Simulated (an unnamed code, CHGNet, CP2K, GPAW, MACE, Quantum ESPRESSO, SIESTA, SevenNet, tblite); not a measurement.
# tblite runs on the unslipped end of a generalised stacking fault on (110) of a KCl-RbCl solid solution (80 atoms)

Wanted: tblite inputs and outputs for the unslipped end of a generalised stacking fault on (110) of a KCl-RbCl solid solution (80 atoms), checked against a plane-wave reference.

Program: tblite 0.8.0. Level of theory: the method is named at each step. Results are calculated unless marked as measured.

### 1. Set-up

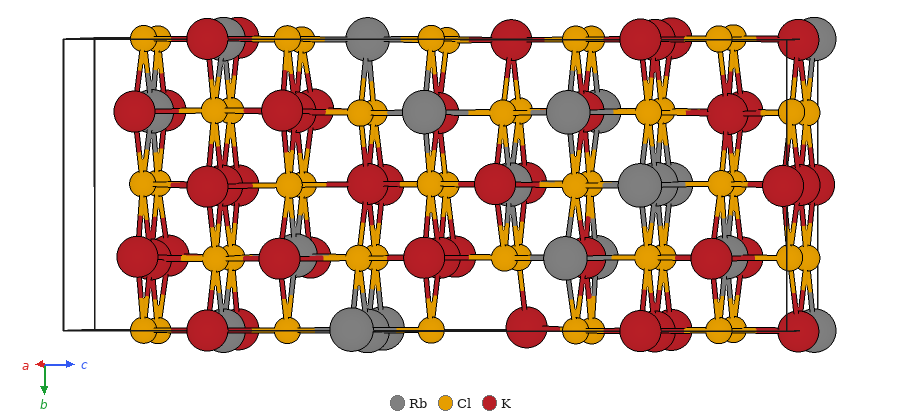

Start, viewed from the side, with the c axis across the page; rubidium grey, chlorine orange, potassium red. Some periodic images of atoms are drawn too.

The cell holds 80 atoms: 13 Rb, 40 Cl and 27 K. Cell: a = 7.339 Å, b = 10.379 Å, c = 26.049 Å, α = 90.0°, β = 90.0°, γ = 90.0°. CsCl-type KCl lattice (a = 3.6697 Å, the value set for the mixture), cell with z along [110], 2 x 2 x 5 periods; the third cell vector is tilted by 0.000 of [001] and lengthened by 0.1 Å, so the stacking has no slip; displaced by a Gaussian of 0.01 Å; 13 of 40 K sites given to Rb at random (lattice constant by Vegard's rule between KCl and RbCl). Then every atom was moved at random, 0.03 Å r.m.s. a Cartesian component. The structure's axis is c.

The yardstick, on the same geometry:

```
method                                           : Kohn-Sham DFT, PBE, PAW, plane waves (unnamed code); cutoff 420 eV, Γ point, fermi-dirac smearing of 0.05 eV; PAW set soft_2
r.m.s. force component                           : 0.1321 eV/Å
longest force                                    : 0.5322 eV/Å
pressure                                         : 5.497 GPa
gap (highest filled to lowest empty level) : 5.507 eV
SCF cycles                                       : 7
time                                             : 34 s on 4 threads of Arm Neoverse V1, shared host
CPU time                                         : 2.2 min
```

### 2. GFN1-xTB

Method: GFN1-xTB tight binding, diagonalisation.

File run.py:

```python
import numpy as np
from ase.io import read
from tblite.ase import TBLite

atoms = read("structure.xyz")
atoms.calc = TBLite(method="GFN1-xTB", electronic_temperature=580, accuracy=1.0, max_iterations=250, mixer_damping=0.1, verbosity=1)
energy = atoms.get_potential_energy()
forces = atoms.get_forces()
print(f"energy {energy:.6f} eV")
print("forces (eV/A)")
for i, (a, f) in enumerate(zip(atoms, forces)):
    print(f"{i:4d} {a.symbol:2s} {f[0]:10.5f} {f[1]:10.5f} {f[2]:10.5f}")
stress = -atoms.get_stress(voigt=False) * 160.21766
print("stress (GPa, compression positive)")
for row in stress:
    print(" ".join(f"{x:10.4f}" for x in row))
print("charges (e)")
print(np.array2string(atoms.get_charges(), precision=4, suppress_small=True, max_line_width=110, threshold=100000))
```

File structure.xyz:

```xyz
80
Lattice="7.33940 0.00000 0.00000 0.00000 10.37948 0.00000 0.00000 0.00000 26.04870" Properties=species:S:1:pos:R:3 pbc="T T T"
Rb 0.06539 0.01495 25.92497
Cl 1.83698 0.02439 2.56111
K 3.64687 0.02429 25.89814
Cl 5.53552 10.36869 2.61112
K 7.32112 5.20323 25.90726
Cl 1.79133 5.16109 2.55303
K 3.57267 5.19317 25.93018
Cl 5.51827 5.15891 2.57543
K 7.33089 2.57619 2.55355
Cl 1.87720 2.57037 5.18812
Rb 3.68276 2.58792 2.62701
Cl 5.50374 2.54619 5.15165
K 7.30674 10.36796 5.17327
Cl 1.82964 0.05387 7.74402
Rb 3.69091 0.01505 5.20609
Cl 5.47637 10.37242 7.77788
K 0.01945 7.74548 2.66504
Cl 1.81210 7.80402 5.21886
K 3.67374 7.85758 2.59002
Cl 5.53405 7.82685 5.19776
K 7.33147 5.24787 5.18083
Cl 1.85885 5.21226 7.79638
K 3.66838 5.23261 5.15374
Cl 5.55306 5.20230 7.85316
K 7.32237 2.53623 7.86983
Cl 1.86157 2.64832 10.35097
K 3.73854 2.61532 7.80836
Cl 5.47218 2.63525 10.40385
Rb 7.30571 10.33163 10.36738
Cl 1.86340 0.07131 12.97408
Rb 3.61282 0.02066 10.38223
Cl 5.50477 10.35623 12.96157
K 7.30652 7.81139 7.77111
Cl 1.75081 7.79727 10.38067
Rb 3.69509 7.71766 7.80237
Cl 5.52716 7.80506 10.35149
K 0.04316 5.21745 10.40072
Cl 1.79074 5.21133 12.93214
K 3.71352 5.16763 10.39604
Cl 5.46917 5.15009 12.92510
Rb 7.29580 2.58636 12.97850
Cl 1.87023 2.56954 15.58103
K 3.65341 2.64210 12.93683
Cl 5.50088 2.63172 15.53727
K 0.04851 10.28741 15.56618
Cl 1.84028 0.01899 18.17861
K 3.62713 0.04432 15.55811
Cl 5.51270 10.37657 18.16558
K 7.30094 7.77247 12.98163
Cl 1.87045 7.78679 15.54925
K 3.67748 7.79302 12.99023
Cl 5.52576 7.78523 15.60421
K 7.30072 5.14729 15.53284
Cl 1.82068 5.16649 18.10932
Rb 3.69025 5.18372 15.53388
Cl 5.55541 5.20697 18.15516
[... 20 atom lines left out ...]
K 7.31063 7.79893 23.32791
Cl 1.84006 7.80537 25.92653
Rb 3.71175 7.76053 23.31489
Cl 5.51204 7.77298 25.86454
```

Command:

```console
$ OMP_NUM_THREADS=1 python run.py > output.txt
```

Log:

```text
------------------------------------------------------------
  cycle        total energy    energy error   density error
------------------------------------------------------------
      1     -190.0484672252  -1.9001270E+02   6.0166599E-01
      2     -190.0520849815  -3.6177563E-03   5.4186875E-01
      3     -179.7109764061   1.0341109E+01   1.6002169E-01
      4     -188.6867266751  -8.9757503E+00   9.5946282E-02
      5     -188.8397530923  -1.5302642E-01   1.1764482E-01
      6     -190.0883947433  -1.2486417E+00   1.7672882E-02
      7     -190.2224959920  -1.3410125E-01   9.7349839E-03
      8     -190.2015809811   2.0915011E-02   9.5570993E-03
      9     -190.2380345566  -3.6453575E-02   3.2700313E-03
     10     -190.2397923455  -1.7577889E-03   2.0433124E-03
     11     -190.2398363358  -4.3990353E-05   3.3280232E-04
     12     -190.2398328956   3.4402576E-06   2.3222192E-04
     13     -190.2398422377  -9.3420842E-06   5.7269300E-05
     14     -190.2398430683  -8.3060723E-07   2.2931127E-05
     15     -190.2398432348  -1.6649852E-07   1.0023760E-05
------------------------------------------------------------
energy -5176.689811 eV
forces (eV/A)
   0 Rb   -0.37848   -0.15391    0.27292
   1 Cl   -0.06666   -0.11314   -0.04880
   2 K     0.37083    0.04871    0.16806
   3 Cl    0.06008   -0.09331   -0.17760
   4 K    -0.12861    0.00777    0.09111
   5 Cl   -0.00929    0.14236   -0.00773
   6 K     0.17245   -0.03916    0.22704
   7 Cl    0.01197    0.16446   -0.04491
   8 K     0.08075    0.16660    0.09304
   9 Cl   -0.26424    0.15288    0.08684
  10 Rb   -0.07855    0.50867   -0.87404
  11 Cl    0.25276    0.19202    0.16347
  12 K     0.24949    0.11025    0.05267
  13 Cl   -0.16408   -0.04454    0.04310
  14 Rb   -0.25209   -0.23595    0.31226
  15 Cl    0.17790    0.07123    0.01468
  16 K    -0.02985    0.06506   -0.27338
  17 Cl   -0.08275   -0.06757   -0.12598
  18 K     0.03040   -0.20168   -0.39674
  19 Cl    0.07743   -0.14738   -0.09602
  20 K     0.02151   -0.31085    0.14848
  21 Cl   -0.08967   -0.10192   -0.03875
  22 K    -0.01093   -0.10710   -0.00001
  23 Cl    0.06591   -0.10701   -0.11695
[...]
72 K    -0.09713   -0.02161   -0.04482
  73 Cl    0.00130    0.02186    0.00318
  74 K     0.09472   -0.41144    0.21637
  75 Cl   -0.00740    0.03100    0.02756
  76 K     0.27408   -0.06253   -0.03313
  77 Cl   -0.00774   -0.09602    0.14699
  78 Rb   -0.27373    0.64158    0.60467
  79 Cl    0.00571   -0.01997    0.27816
stress (GPa, compression positive)
    2.1832     0.0023     0.0080
    0.0023     0.9923     0.1295
    0.0080     0.1295     0.1866
charges (e)
[ 0.7578 -0.6696  0.6508 -0.671   0.6403 -0.6927  0.6532 -0.6922  0.6469 -0.6817  0.7732 -0.6813  0.639
 -0.6639  0.7735 -0.6636  0.6436 -0.6843  0.6477 -0.6844  0.6397 -0.696   0.6597 -0.6963  0.6351 -0.6793
  0.6461 -0.6791  0.7606 -0.6828  0.7643 -0.683   0.6393 -0.6782  0.7703 -0.6792  0.6507 -0.6933  0.6535
 -0.6931  0.7581 -0.6838  0.6479 -0.6826  0.6497 -0.6947  0.6358 -0.694   0.6389 -0.6957  0.6467 -0.6948
  0.6503 -0.6597  0.7541 -0.6602  0.7468 -0.683   0.6456 -0.6826  0.6446 -0.6873  0.6421 -0.6878  0.7451
 -0.6707  0.6463 -0.6696  0.7549 -0.6785  0.754  -0.6794  0.6411 -0.6831  0.6401 -0.6833  0.6409 -0.6843
  0.7566 -0.6849]
```

Banners, paths, timers and routine set-up lines are dropped from the logs unmarked, and long logs keep their key lines alone; longer cuts are marked.

Compared with the plane-wave run:

```yaml
r_m_s_force_component: 0.1963 eV/Å
r_m_s_difference_of_force_components: 163.6 meV/Å
longest_difference_of_force_vectors: 838.3 meV/Å
force_difference_over_r_m_s_force: 123.9 %
slope_of_forces_against_the_reference_s: 0.8371
correlation_of_force_components: 0.5633
pressure: 1.121 GPa
pressure_difference: -4.377 GPa
```

Length of the force difference by element (eV/Å):

```
element  atoms  mean  most
     Cl     40  0.10  0.19
      K     27  0.19  0.41
     Rb     13  0.56  0.84
```

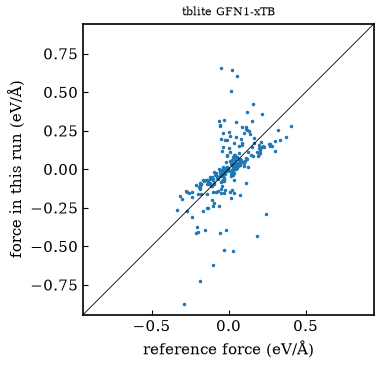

Force components against those of the reference; the line marks equality.

A closer look about Rb11, which bears the longest force: 9 atoms, nearest first, numbered in the order of the input, with positions taken from that point.

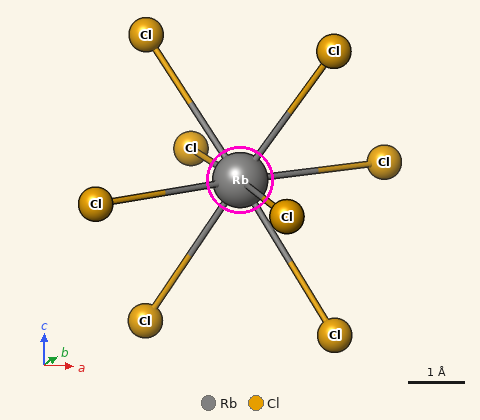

The atoms of the table, within 3.3 Å (arrows a, b, c point along x, y, z); some may hide others; the central atom is ringed.

```
atom      x      y      z  distance (Å)  bonds  Mulliken charge (e)      Fx      Fy  Fz (eV/Å)
Rb11   0.00   0.00   0.00          0.00      8                 0.77  -0.079   0.509     -0.874
Cl12   1.82  -0.04   2.52          3.11      8                -0.68   0.253   0.192      0.163
Cl10  -1.81  -0.02   2.56          3.13      8                -0.68  -0.264   0.153      0.087
 Cl8   1.84   2.57  -0.05          3.16      8                -0.69   0.012   0.164     -0.045
 Cl2  -1.85  -2.56  -0.07          3.16      8                -0.67  -0.067  -0.113     -0.049
 Cl4   1.85  -2.60  -0.02          3.19      8                -0.67   0.060  -0.093     -0.178
 Cl6  -1.89   2.57  -0.07          3.19      8                -0.69  -0.009   0.142     -0.008
Cl76   1.82   0.00  -2.74          3.29      8                -0.68  -0.007   0.031      0.028
Cl74  -1.84   0.04  -2.75          3.31      8                -0.68   0.001   0.022      0.003
```

Atoms are counted from 1 here, from 0 in the log.

Forces lie 124 % from the reference's.

The difference per atom is largest on Rb (0.56 eV/Å on average, against 0.19 on K).

### 3. What came out

| Item | Value |
| --- | --- |
| force difference from the reference | tblite GFN1-xTB, 124 % |

Tight binding differs by 124 % (tblite GFN1-xTB); it is another model, with fitted parameters of its own, and the xTB methods hold dispersion. tblite GFN1-xTB, at 124 %: too far off to be of use; its pressure misses by -4.4 GPa. Periodic xTB results under one method name differ between programs and library versions. The host structure and its lattice constant were typed by rule, without a check against the phase diagram. The reference's pressure of 5.5 GPa says that the cell would expand at this level of theory. The electronic-structure runs sample only Γ, in a cell whose shortest periodic width is 7 Å.

[Also dropped from logs without a mark: logging warnings of Python, and SIESTA's first energy breakdown and zero terms.]

[Logs are printed without paths, hosts, clocks, repeated set-up lines and the standing remarks that a program may print on its own settings, such as how far it seeks lower states.]

[Hosts, paths, dates, database ids (printed as entryN), source tags and the programs' standing remarks are cut or masked in the printed files.]

[This study's Quantum ESPRESSO runs used version 7.5.]
